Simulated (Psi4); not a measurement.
**Run report: AlH$_{3}$O, energy and gradient calculation**

AlH$_{3}$O (AlH2(OH)), multiplicity 3, SMILES [H][Al]([H])[OH], computed with HF/3-21G, UHF (Psi4 1.11).

The run did not end well. The geometry is that of the parent species in another charge or spin state. The geometry comes from this level: GFN2-xTB.

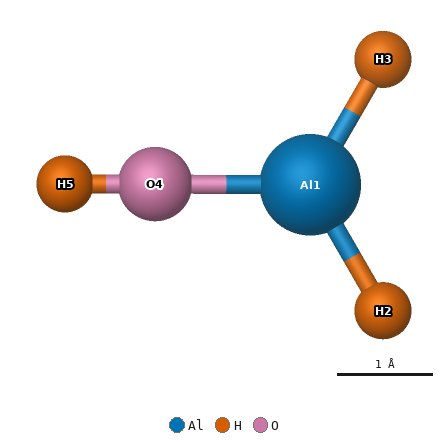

The structure as given in the input (ball-and-stick view, seen on its broad side; atoms are numbered from 1 in the order of the input). Sticks mark near contacts.

### Input file (calc.py)
```python
import psi4

psi4.set_memory(1600000000)
psi4.set_num_threads(1)
psi4.core.set_output_file('run.log', False)

with open('alh3o.xyz') as f:
    atoms = ''.join(f.readlines()[2:])
geom = psi4.geometry('0 3\n' + atoms + 'symmetry c1\nno_reorient\nno_com')

psi4.set_options({
    'basis': '3-21G',
    'reference': 'uhf',
    'puream': True,
    'e_convergence': 1e-09,
    'd_convergence': 1e-06,
    'scf_type': 'pk',
    'maxiter': 100,
    'mom_start': 5,
})

result, w = psi4.gradient("hf", return_wfn=True)
print('gradient / Eh bohr^-1')
print(result.np.round(6))
print(f'energy = {w.energy():.10f} Eh')
```

### File alh3o.xyz
```
5
AlH3O
Al     0.271770     0.451120    -0.109270
H      1.798980     0.417230    -0.221380
H     -0.481020     1.769010    -0.311810
O     -0.555450    -0.920030     0.226660
H     -1.034280    -1.717330     0.415800
```

Launched with:
```bash
python calc.py
```

### Log
```
gradient() will perform analytic gradient computation.

   => Loading Basis Set <=

    Name: 3-21G
    Role: ORBITAL
    Keyword: BASIS

         ---------------------------------------------------------
                                   SCF
                              UHF Reference
                        1 Threads,   1525 MiB Core
         ---------------------------------------------------------

  ==> Geometry <==

    Molecular point group: c1
    Full point group: C1

    Geometry (in Angstrom), charge = 0, multiplicity = 3:

       Center              X                  Y                   Z               Mass
    ------------   -----------------  -----------------  -----------------  -----------------
         AL           0.271770000000     0.451120000000    -0.109270000000    26.981538530000
         H            1.798980000000     0.417230000000    -0.221380000000     1.007825032230
         H           -0.481020000000     1.769010000000    -0.311810000000     1.007825032230
         O           -0.555450000000    -0.920030000000     0.226660000000    15.994914619570
         H           -1.034280000000    -1.717330000000     0.415800000000     1.007825032230

  Running in c1 symmetry.

  Rotational constants: A =      4.75593  B =      0.48507  C =      0.44017 [cm^-1]
  Rotational constants: A = 142579.06696  B =  14541.92163  C =  13196.09011 [MHz]
  Nuclear repulsion =   53.319648554988760

  Charge       = 0
  Multiplicity = 3
  Electrons    = 24
  Nalpha       = 13
  Nbeta        = 11

  ==> Algorithm <==

  SCF Algorithm Type is PK.
  DIIS enabled.
  MOM enabled.
  Fractional occupation disabled.
  Guess Type is SAD.
  Energy threshold   = 1.00e-09
  Density threshold  = 1.00e-06
  Integral threshold = 1.00e-12

  ==> Primary Basis <==

  Basis Set: 3-21G
    Blend: 3-21G
    Number of shells: 18
    Number of basis functions: 28
    Number of Cartesian functions: 28
    Spherical Harmonics?: true
    Max angular momentum: 1

  ==> Integral Setup <==

  Using in-core PK algorithm.
   Calculation information:
      Number of atoms:                   5
      Number of AO shells:              18
      Number of primitives:             33
      Number of atomic orbitals:        28
      Number of basis functions:        28

      Integral cutoff                 1.00e-12
      Number of threads:                 1

  Performing in-core PK
  Using 165242 doubles for integral storage.
  We computed 14362 shell quartets total.
  Whereas there are 14706 unique shell quartets.

  ==> DiskJK: Disk-Based J/K Matrices <==

    J tasked:                  Yes
    K tasked:                  Yes
    wK tasked:                  No
    Memory [MiB]:             1144
    Schwarz Cutoff:          1E-12

  Minimum eigenvalue in the overlap matrix is 8.6915833090E-02.
  Reciprocal condition number of the overlap matrix is 2.6879493164E-02.
    Using symmetric orthogonalization.

  ==> Pre-Iterations <==

  SCF Guess: Superposition of Atomic Densities via on-the-fly atomic UHF (no occupation information).

   -------------------------
    Irrep   Nso     Nmo
   -------------------------
     A         28      28
   -------------------------
    Total      28      28
   -------------------------

  ==> Iterations <==

                        Total Energy        Delta E     RMS |[F,P]|

   @UHF iter SAD:  -315.89258968609039   -3.15893e+02   0.00000e+00
   @UHF iter   1:  -316.49722422352028   -6.04635e-01   1.59668e-02 ADIIS/DIIS
   @UHF iter   2:  -316.54835135938447   -5.11271e-02   1.15122e-02 ADIIS/DIIS
   @UHF iter   3:  -316.58264180395622   -3.42904e-02   1.46218e-03 ADIIS/DIIS
   @UHF iter   4:  -316.58482972482517   -2.18792e-03   5.33479e-04 ADIIS/DIIS
   @UHF iter   5:  -316.58531185635871   -4.82132e-04   1.54892e-04 ADIIS/DIIS/MOM
   @UHF iter   6:  -316.58537866752096   -6.68112e-05   1.11040e-04 ADIIS/DIIS/MOM
   @UHF iter   7:  -316.58542128606689   -4.26185e-05   1.02972e-04 ADIIS/DIIS/MOM
   @UHF iter   8:  -316.58551455549809   -9.32694e-05   9.54963e-05 DIIS/MOM
   @UHF iter   9:  -316.58579308176758   -2.78526e-04   1.26324e-04 ADIIS/DIIS/MOM
[... 81 lines of further cycles ...]
   @UHF iter  91:  -316.58554288655176    1.37341e-04   1.89075e-04 ADIIS/DIIS/MOM
   @UHF iter  92:  -316.58628238230193   -7.39496e-04   3.01785e-04 ADIIS/DIIS/MOM
   @UHF iter  93:  -316.58590228755713    3.80095e-04   2.27073e-04 ADIIS/DIIS/MOM
   @UHF iter  94:  -316.58581857523245    8.37123e-05   2.09850e-04 ADIIS/DIIS/MOM
   @UHF iter  95:  -316.58570654434516    1.12031e-04   1.93318e-04 ADIIS/DIIS/MOM
   @UHF iter  96:  -316.58580361164974   -9.70673e-05   2.06963e-04 ADIIS/DIIS/MOM
   @UHF iter  97:  -316.58567612679497    1.27485e-04   1.88718e-04 ADIIS/DIIS/MOM
   @UHF iter  98:  -316.58588025521925   -2.04128e-04   2.23330e-04 ADIIS/DIIS/MOM
   @UHF iter  99:  -316.58587289024410    7.36498e-06   2.20934e-04 ADIIS/DIIS/MOM
   @UHF iter 100:  -316.58586320237106    9.68787e-06   2.17964e-04 ADIIS/DIIS/MOM

PsiException: Could not converge SCF iterations in 100 iterations.

  Failed to converge.
```

### Standard output
```
Traceback (most recent call last):
  [frames left out]
psi4.driver.p4util.exceptions.SCFConvergenceError: Could not converge SCF iterations in 100 iterations.
```

### Outcome

| quantity | value |
| --- | --- |
| outcome | not converged |
| hardware | 1 thread of Intel Xeon @ 2.50GHz (Skylake/Cascade Lake), 189 GiB of memory available, shared host |
| wall time | 5.4 s |
| peak memory | 0.18 GiB |

### Diagnosis

The run did not converge: “psi4.driver.p4util.exceptions.SCFConvergenceError: Could not converge SCF iterations in 100 iterations.” Its last values are not results. The record of the run, not the program, notes: occupations held by overlap or a lasting level shift; may not be the lowest state.
